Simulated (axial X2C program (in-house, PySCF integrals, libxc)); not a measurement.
# AuNa⁻: relativistic diatomic calculation

System: AuNa⁻, single determinant with M_S = 1/2 and |Λ| = 0.
Method: BLYP, spin-free X2C-1e, Au dyall-acv3z, Na dyall-av3z (cores contracted) (axial X2C program (in-house, PySCF integrals, libxc)).

**Results in brief**

- outcome: converged; a filled level lies above zero
- bond length rₑ: 2.786 Å
- ωₑ: 165.3 cm⁻¹
- energy at the minimum: −19178.49485 hartree
- depth below the fragments: 0.91 eV
- largest ⟨S²⟩ along the curve: 0.75
- hardware: 1 thread of Arm Neoverse V1, 24 GiB of memory available, shared host
- wall time: 5.9 s
- peak memory: 0.94 GiB

**Notes**

The highest filled level (BLYP, up to 0.79 eV) lies above zero. That is common for anions, where the functional's self-interaction leaves the outer electrons unbound; only the finite basis holds them, so such levels depend on it.

**Input file**
```
{"zs": [79, 11], "q": -1, "bas": ["dyall-acv3z", "dyall-av3z"], "levels": ["PBE0", "HF", "BLYP"], "cc": true, "r0": 2.79, "thr": -1.0, "nmax": 90, "npts": 10, "nst": 2, "ntry": 6}
```

The line is the task of a batch: nuclear charges, charge, bases, the levels to run, a first guess of the distance and further settings. This report covers BLYP without spin-orbit coupling. The log is that of the reference distance 2.786 Å.

Launched within a batch (the task file carries these settings):
```bash
python <driver script> task.json out
```

**Output**
```
spin-free X2C-1e  BLYP
basis functions 263  fitting functions 1287  grid points 5085
iter        total energy     max residual
   1     -19178.485171799     3.43e-01
   2     -19178.488265330     1.64e-02
   3     -19178.461844165     4.28e-02
   4     -19178.494596365     2.19e-03
   5     -19178.494667891     1.71e-03
   6     -19178.494816352     4.55e-04
   7     -19178.494827564     3.31e-05
   8     -19178.494827924     1.73e-05
   9     -19178.494828011     1.06e-05
  10     -19178.494828052     8.46e-06
  11     -19178.494828070     1.11e-06
  12     -19178.494828071     3.66e-07
converged
one-electron -26639.13128390  Coulomb 7681.04296799  exact exchange 0.00000000  xc functional -385.46573552  nuclear repulsion 165.05922336
```

**The points of the curve**

| R (Å) | E (hartree) | dipole (D; origin at the first atom, positive when the second is positive) | highest filled (eV) | lowest empty (eV) |
| --- | --- | --- | --- | --- |
| 2.424 | −19178.486636 | −15.46 | 0.76 | 0.92 |
| 2.535 | −19178.491466 | −14.31 | 0.77 | 0.95 |
| 2.619 | −19178.493503 | −13.43 | 0.78 | 0.98 |
| 2.702 | −19178.494567 | −12.61 | 0.78 | 1.01 |
| 2.786 | −19178.494828 | −11.83 | 0.79 | 1.03 |
| 2.884 | −19178.494539 | −11.01 | 0.78 | 1.06 |
| 2.981 | −19178.493697 | −10.30 | 0.77 | 1.09 |
| 3.106 | −19178.492152 | −9.54 | 0.75 | 1.11 |
| 3.260 | −19178.489870 | −8.80 | 0.70 | 1.14 |
| 3.482 | −19178.486327 | −7.98 | 0.62 | 1.16 |

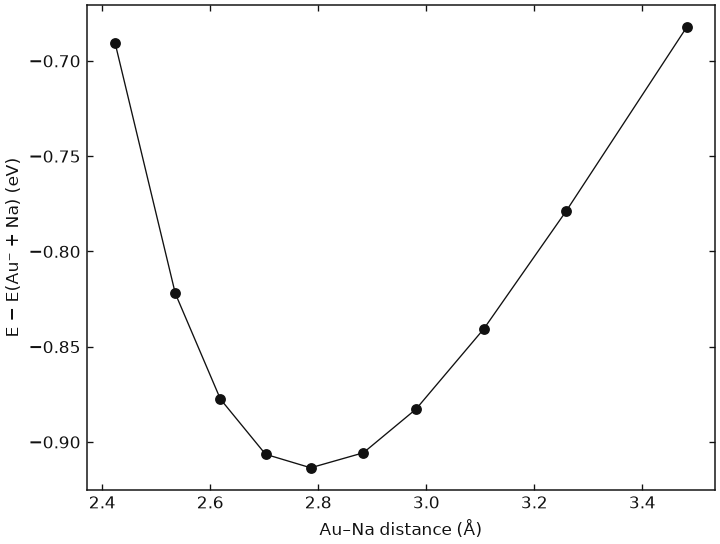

Fig. 1: Energy at 10 bond lengths, for one set of occupations held fixed; the line joins the points. A polynomial of degree 6 through 9 points gives rₑ = 2.786 Å, ωₑ = 165.3 cm⁻¹, ωₑxₑ = 0.90 cm⁻¹ and Bₑ = 0.1055 cm⁻¹. The minimum lies 0.91 eV below Au⁻ + Na, each computed as one determinant at the same level.

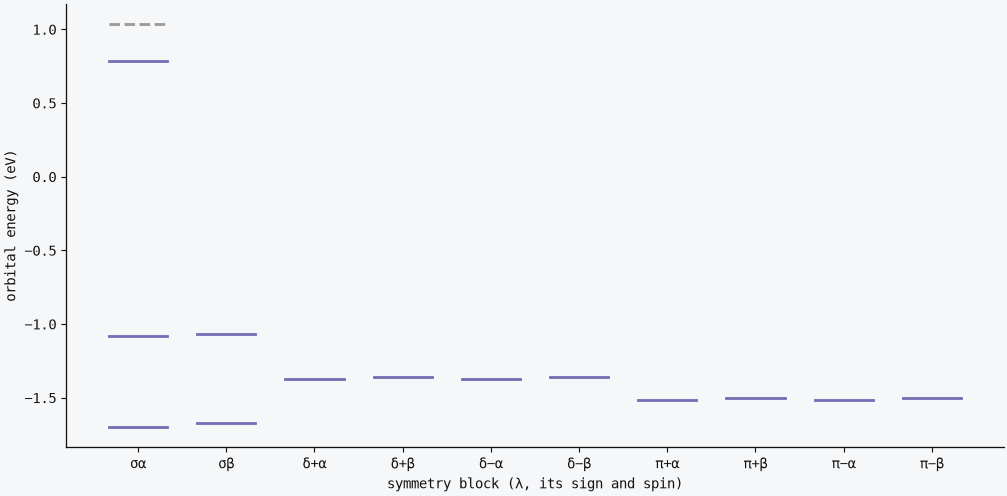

Fig. 2: Orbital energies near the frontier at 2.79 Å, filled (solid) and empty (dashed); a label such as π−α means λ = −1 and α spin. The highest filled orbital (σα; 43 % Na s, 37 % Na p) lies at 0.79 eV, the lowest empty one (σα; 72 % Na p, 20 % Na s) at 1.03 eV. A filled level above zero is held only by the finite basis .
